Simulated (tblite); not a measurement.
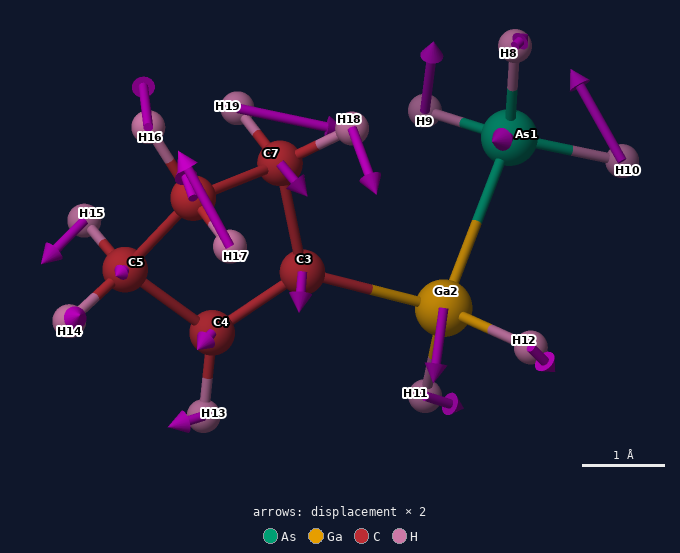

This is a relaxation of C5H12AsGa. The starting structure is drawn; purple arrows show the displacements, magnified 2 times. The two geometries are superimposed by the best rigid fit.

A ball-and-stick model, seen at a tilt.

These are results of tblite, GFN2-xTB geometry optimisation, gas phase, not measurements. 

Which element moves most?

Answer. Hydrogen: up to 0.71 Å, against 0.47 Å for gallium.

What did the optimiser do to the structure, and how much energy did it gain?

Answer. Over 129 geometry steps the energy falls by 33.8 kcal/mol. The atom that moves furthest after the best rigid fit is an H atom (0.71 Å). By element the largest moves are H 0.71 Å, Ga 0.47 Å, C 0.30 Å, As 0.21 Å. Near-neighbour distances that change, for instance: As–Ga 2.477 → 2.796 Å, As–H 1.574 → 1.493 Å, As–H 1.534 → 1.491 Å, C–Ga 1.961 → 1.994 Å. Among the angles between lasting bonds that change: H–As–H 111.9° → 90.0°, H–As–H 110.8° → 90.3°, Ga–As–H 106.9° → 125.7°. Among other motions, torsion angles change about C–C by about 25°, C–C by about 25°. Cost: 1.1 s on 1 thread of Intel(R) Xeon(R) Platinum 8488C, with other jobs on the host.
